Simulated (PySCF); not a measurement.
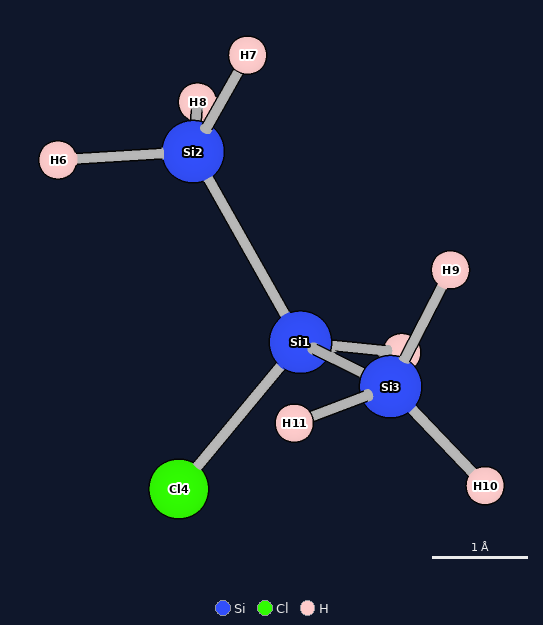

**Figure 1.** The starting structure (ball-and-stick view, seen at a tilt; atoms are numbered from 1 in the order of the input). Bond lengths as drawn: Cl–Si 2.07 Å, H–Si 1.44 to 1.47 Å and Si–Si 2.32 to 2.37 Å.

**Run report: Si3H7Cl, geometry relaxation**

Si3H7Cl, SMILES [SiH3][SiH]([SiH3])Cl, computed with PBE0-D3(BJ)/def2-SVP geometry optimisation, gas phase (PySCF 2.14.0).

### What the program printed
```
step   0  E = -1331.98053280  max force = 0.017090
step   1  E = -1331.98614958  max force = 0.003309
step   2  E = -1331.98646186  max force = 0.000846
step   3  E = -1331.98663611  max force = 0.000968
step   4  E = -1331.98678828  max force = 0.001640
step   5  E = -1331.98710756  max force = 0.002058
step   6  E = -1331.98733894  max force = 0.002050
step   7  E = -1331.98752629  max force = 0.001293
step   8  E = -1331.98759452  max force = 0.000906
step   9  E = -1331.98762182  max force = 0.000548
step  10  E = -1331.98764301  max force = 0.000408
step  11  E = -1331.98764657  max force = 0.000183
optimisation converged
```

### Trajectory as extended XYZ (Å, eV, eV/Å), 10 of the 12 frames kept, from step=0 to step=11
```
11
Properties=species:S:1:pos:R:3:forces:R:3 step=0 energy=-36245.03645
Si    0.2481   -0.7585   -0.2989   -0.1601   0.2257  -0.5069
Si    0.8526   -0.0930    1.8403    0.1873   0.2290  -0.0434
Si   -1.1634    0.6795   -1.5493    0.4659   0.0837   0.8788
Cl    1.9703   -1.0901   -1.3978    0.4221   0.0322  -0.2228
H    -0.3907   -2.0789   -0.2535   -0.3842  -0.4301   0.1780
H     2.0724    0.7288    1.8699    0.3782   0.2670  -0.2422
H    -0.2037    0.7174    2.4326   -0.6596   0.3960   0.2525
H     1.1020   -1.2071    2.7498    0.0485  -0.6888   0.2655
H    -2.2114    1.1877   -0.6489   -0.3735   0.1048   0.3204
H    -1.8020    0.0395   -2.6741   -0.3587  -0.6437  -0.7356
H    -0.4415    1.8462   -2.0598    0.4341   0.4241  -0.1441
11
Properties=species:S:1:pos:R:3:forces:R:3 step=1 energy=-36245.18929
Si    0.2314   -0.8251   -0.3295    0.1049   0.0458   0.0718
Si    0.8144   -0.0546    1.8161    0.0572  -0.0825  -0.0813
Si   -1.1107    0.7108   -1.4788   -0.0072   0.0018  -0.0460
Cl    1.9923   -1.1437   -1.4256   -0.1702   0.0073   0.0910
H    -0.4868   -2.1339   -0.2110    0.0220   0.0325  -0.0283
H     2.0311    0.8069    1.7140   -0.0202  -0.0051   0.0146
H    -0.3073    0.7426    2.4010   -0.0231  -0.0136  -0.0046
H     1.0873   -1.2350    2.6904    0.0480   0.0383   0.0537
H    -2.1976    1.2053   -0.5752    0.0164  -0.0367  -0.0005
H    -1.7217    0.0195   -2.6499   -0.0417   0.0370  -0.0889
H    -0.2978    1.8759   -1.9419    0.0139  -0.0249   0.0185
11
Properties=species:S:1:pos:R:3:forces:R:3 step=2 energy=-36245.19779
Si    0.2216   -0.8258   -0.3212    0.0226   0.0406   0.0371
Si    0.8211   -0.0603    1.8199    0.0125  -0.0380  -0.0348
Si   -1.1138    0.7087   -1.4891   -0.0017  -0.0308  -0.0331
Cl    1.9739   -1.1491   -1.4163   -0.0435  -0.0091   0.0180
H    -0.4925   -2.1347   -0.2094   -0.0139   0.0025  -0.0018
H     2.0252    0.8157    1.7086   -0.0051   0.0113  -0.0029
H    -0.3065    0.7267    2.4082   -0.0155  -0.0123   0.0051
H     1.1202   -1.2238    2.7090    0.0295   0.0207   0.0104
H    -2.2044    1.1966   -0.5887   -0.0086  -0.0130   0.0024
H    -1.7223    0.0428   -2.6808    0.0077   0.0290  -0.0145
H    -0.2880    1.8719   -1.9304    0.0160  -0.0009   0.0140
11
Properties=species:S:1:pos:R:3:forces:R:3 step=4 energy=-36245.20667
Si    0.1865   -0.8406   -0.3006   -0.0618  -0.0509  -0.0273
Si    0.8270   -0.0635    1.8180   -0.0164   0.0554   0.0350
Si   -1.1092    0.7056   -1.4983    0.0175   0.0240   0.0265
Cl    1.9241   -1.1889   -1.4003    0.0843  -0.0298  -0.0513
H    -0.5355   -2.1450   -0.1893   -0.0318   0.0094   0.0307
H     1.9794    0.8724    1.6566   -0.0111   0.0215  -0.0144
H    -0.3191    0.6716    2.4397    0.0054  -0.0150   0.0110
H     1.2280   -1.1876    2.7170    0.0047  -0.0196  -0.0309
H    -2.2307    1.1778   -0.6279   -0.0132   0.0066  -0.0127
H    -1.6730    0.1002   -2.7433    0.0307  -0.0189   0.0219
H    -0.2428    1.8667   -1.8619   -0.0085   0.0174   0.0114
11
Properties=species:S:1:pos:R:3:forces:R:3 step=5 energy=-36245.21536
Si    0.1325   -0.8700   -0.2731   -0.0526  -0.1058  -0.0877
Si    0.8307   -0.0588    1.8085   -0.0229   0.1012   0.0651
Si   -1.0918    0.7081   -1.5007    0.0325   0.0678   0.0635
Cl    1.8539   -1.2714   -1.3819    0.1011  -0.0373  -0.0537
H    -0.6165   -2.1572   -0.1434   -0.0360   0.0198   0.0433
H     1.8845    0.9727    1.5696   -0.0167   0.0219  -0.0086
H    -0.3334    0.5792    2.5012    0.0161  -0.0115   0.0117
H     1.3911   -1.1318    2.6832   -0.0096  -0.0432  -0.0466
H    -2.2689    1.1600   -0.6956   -0.0103   0.0127  -0.0157
H    -1.5638    0.1687   -2.8114    0.0276  -0.0505   0.0279
H    -0.1835    1.8692   -1.7466   -0.0293   0.0249   0.0007
11
Properties=species:S:1:pos:R:3:forces:R:3 step=6 energy=-36245.22165
Si    0.0882   -0.8938   -0.2522   -0.0042  -0.1014  -0.1054
Si    0.8333   -0.0508    1.7984   -0.0204   0.0924   0.0580
Si   -1.0725    0.7144   -1.4996    0.0299   0.0722   0.0641
Cl    1.7961   -1.3512   -1.3668    0.0607  -0.0288  -0.0252
H    -0.6919   -2.1592   -0.0972   -0.0325   0.0224   0.0369
H     1.7910    1.0580    1.5046   -0.0143   0.0142   0.0027
H    -0.3321    0.4957    2.5627    0.0165  -0.0061   0.0084
H     1.5237   -1.0849    2.6252   -0.0117  -0.0428  -0.0392
H    -2.2973    1.1511   -0.7600   -0.0050   0.0083  -0.0108
H    -1.4571    0.2111   -2.8518    0.0142  -0.0517   0.0195
H    -0.1468    1.8782   -1.6537   -0.0332   0.0213  -0.0092
11
Properties=species:S:1:pos:R:3:forces:R:3 step=7 energy=-36245.22675
Si    0.0675   -0.9043   -0.2440    0.0445  -0.0386  -0.0665
Si    0.8351   -0.0426    1.7928   -0.0041   0.0320   0.0169
Si   -1.0584    0.7233   -1.4973    0.0178   0.0355   0.0248
Cl    1.7667   -1.4080   -1.3589   -0.0090  -0.0069   0.0167
H    -0.7412   -2.1481   -0.0644   -0.0225   0.0166   0.0161
H     1.7356    1.1087    1.4817   -0.0061   0.0043   0.0109
H    -0.3225    0.4448    2.6062    0.0057  -0.0044   0.0029
H     1.5925   -1.0682    2.5702   -0.0034  -0.0185  -0.0137
H    -2.3104    1.1509   -0.7994   -0.0007  -0.0040  -0.0002
H    -1.3915    0.2160   -2.8613   -0.0026  -0.0234   0.0021
H    -0.1389    1.8961   -1.6159   -0.0197   0.0075  -0.0102
11
Properties=species:S:1:pos:R:3:forces:R:3 step=9 energy=-36245.22935
Si    0.0749   -0.8924   -0.2487    0.0282   0.0275   0.0066
Si    0.8421   -0.0409    1.7959    0.0056  -0.0212  -0.0155
Si   -1.0539    0.7331   -1.5027   -0.0014  -0.0122  -0.0138
Cl    1.7660   -1.4343   -1.3560   -0.0223   0.0015   0.0172
H    -0.7606   -2.1157   -0.0512   -0.0083   0.0030  -0.0033
H     1.7400    1.1187    1.5106    0.0019  -0.0008   0.0064
H    -0.3140    0.4262    2.6222   -0.0051  -0.0043  -0.0005
H     1.5982   -1.0895    2.5443    0.0054   0.0070   0.0044
H    -2.3076    1.1515   -0.8021    0.0010  -0.0067   0.0068
H    -1.3926    0.1922   -2.8531   -0.0061   0.0082  -0.0040
H    -0.1578    1.9197   -1.6496    0.0010  -0.0020  -0.0044
11
Properties=species:S:1:pos:R:3:forces:R:3 step=10 energy=-36245.22993
Si    0.0788   -0.8819   -0.2500   -0.0006   0.0210   0.0177
Si    0.8488   -0.0435    1.7986    0.0005  -0.0126  -0.0070
Si   -1.0538    0.7369   -1.5091   -0.0055  -0.0122  -0.0101
Cl    1.7629   -1.4453   -1.3534    0.0006  -0.0022  -0.0008
H    -0.7706   -2.0951   -0.0463   -0.0012  -0.0015  -0.0050
H     1.7453    1.1209    1.5296    0.0018  -0.0007   0.0013
H    -0.3095    0.4112    2.6290   -0.0028  -0.0026  -0.0005
H     1.6058   -1.0989    2.5365    0.0041   0.0055   0.0019
H    -2.3049    1.1500   -0.8006    0.0015  -0.0005   0.0045
H    -1.4014    0.1862   -2.8535   -0.0022   0.0072  -0.0004
H    -0.1668    1.9282   -1.6710    0.0036  -0.0015  -0.0016
11
Properties=species:S:1:pos:R:3:forces:R:3 step=11 energy=-36245.23002
Si    0.0794   -0.8787   -0.2500   -0.0061   0.0070   0.0094
Si    0.8511   -0.0453    1.7992   -0.0012  -0.0028  -0.0003
Si   -1.0545    0.7378   -1.5109   -0.0028  -0.0044  -0.0035
Cl    1.7614   -1.4474   -1.3535    0.0054  -0.0018  -0.0040
H    -0.7731   -2.0899   -0.0460    0.0005  -0.0015  -0.0030
H     1.7459    1.1214    1.5345    0.0003   0.0001  -0.0004
H    -0.3082    0.4046    2.6311   -0.0005  -0.0016  -0.0001
H     1.6105   -1.1006    2.5345    0.0022   0.0015  -0.0007
H    -2.3035    1.1508   -0.7985    0.0013   0.0019   0.0023
H    -1.4063    0.1869   -2.8540   -0.0011   0.0023   0.0011
H    -0.1680    1.9289   -1.6768    0.0019  -0.0006  -0.0007
```

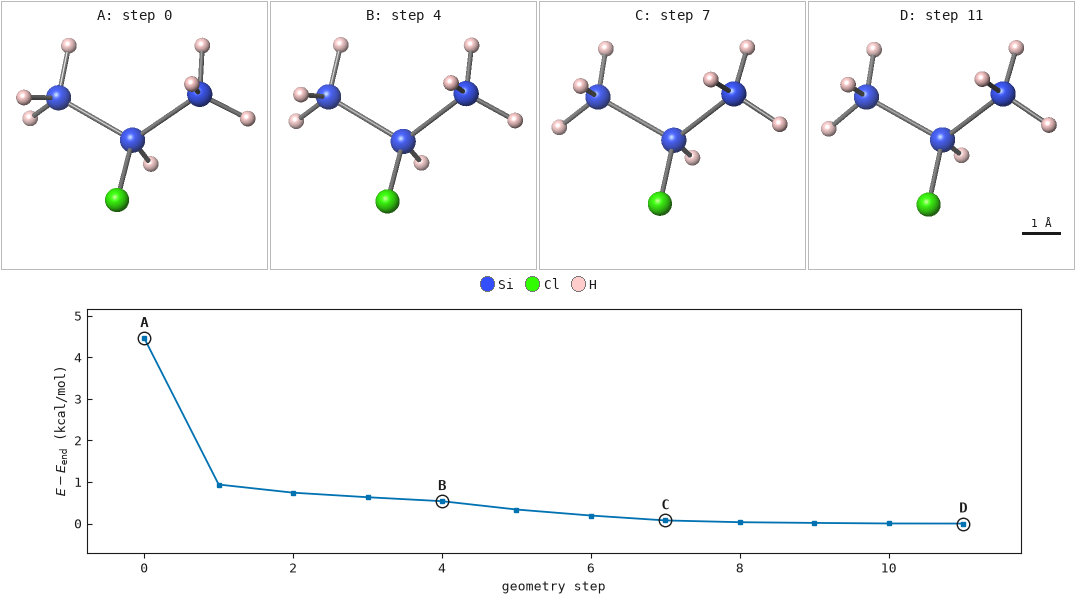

**Figure 2.** Frames of the relaxation (ball-and-stick view, seen at a tilt) above the curves, on which the letters mark them (steps are counted from 0).

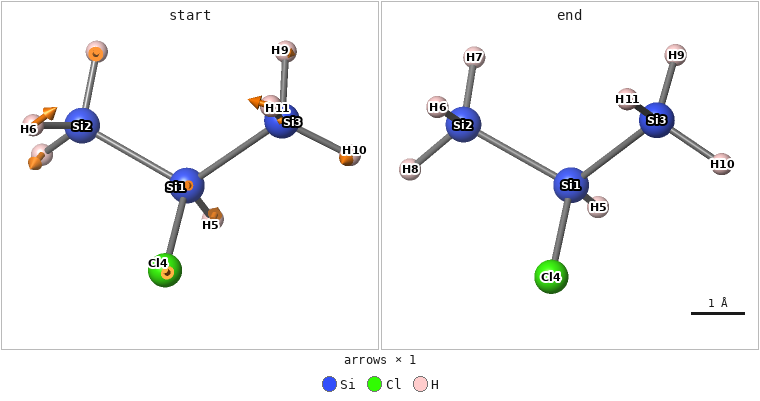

**Figure 3.** Before (left) and after (right) the relaxation, at one scale (ball-and-stick view, seen at a tilt). The orange arrows give the displacements, at true length. H6 moves most after the best rigid fit: 0.64 Å. Largest moves by element: H 0.64 Å, Cl 0.35 Å, Si 0.19 Å. Distances before and after: Si3–H10 1.443 → 1.494 Å, Si2–H7 1.457 → 1.496 Å, Si2–H8 1.460 → 1.494 Å, Si1–Si3 2.371 → 2.343 Å. Among the angles that change: Si2–Si1–Si3 117.9° → 112.6°, Si1–Si2–H6 113.3° → 108.7°, Cl4–Si1–H5 103.6° → 108.1°. The energy falls by 4.46 kcal/mol in 11 geometry steps. The largest force component goes from 0.88 to 0.0094 eV/Å. (Atoms are counted from 1 in the order of the input.)

This output came from the following input.

### Input file
```
{"job": {"xc": "PBE0", "basis": "def2-SVP", "d3": "d3bj", "grid": 2, "kind": "geom", "shake": 0.01}, "charge": 0, "multiplicity": 1}
Si     0.248057    -0.758510    -0.298932
Si     0.852624    -0.093026     1.840286
Si    -1.163389     0.679549    -1.549315
Cl     1.970253    -1.090145    -1.397776
H     -0.390720    -2.078873    -0.253535
H      2.072441     0.728834     1.869931
H     -0.203663     0.717384     2.432607
H      1.102018    -1.207056     2.749834
H     -2.211435     1.187645    -0.648900
H     -1.802016     0.039494    -2.674126
H     -0.441485     1.846203    -2.059776
```

The first line tells a small driver script what to run in PySCF; the rest is the geometry in Å.

Launch command:
```bash
OMP_NUM_THREADS=1 python <driver script> task.json out
```

### Summary

- outcome: converged
- total energy: −1331.987647 hartree
- dipole moment: 1.42 D
- point group: C1
- hardware: 1 CPU thread, shared host
- wall time: 70 s
- peak memory: 0.57 GiB

Hardware used: one thread of Arm Neoverse V1. The machine was shared with other jobs.
